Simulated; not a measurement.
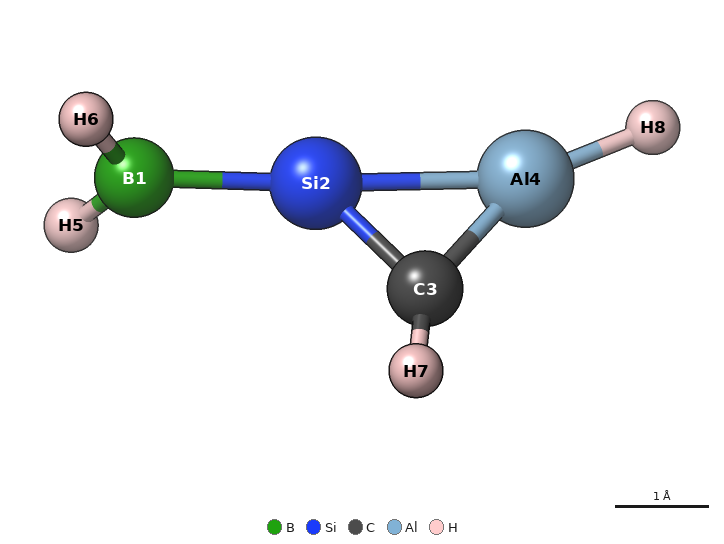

The view is orthographic, and the bar gives the scale. The geometry was computed by an optimisation with PBE0-D4/def2-TZVP. No frequency run is at hand to confirm it as a minimum.

Give an XYZ file in the frame of the picture: x to the right, y up, z towards the viewer, origin at the mean of the atomic positions.

```xyz
8
CH4AlBSi
B   -2.11   0.34  -0.03
Si  -0.14   0.28  -0.18
C    1.05  -0.87   0.49
Al   2.14   0.33  -0.42
H   -2.79  -0.18  -0.86
H   -2.63   0.97   0.84
H    0.95  -1.76   1.10
H    3.52   0.88  -0.93
```

Cost: the PBE0-D4/def2-TZVP relaxation behind this (8 atoms in its input) needed 68 s of wall time on 2 threads of Arm Neoverse V1. The host was shared with other jobs. The program was a development build.
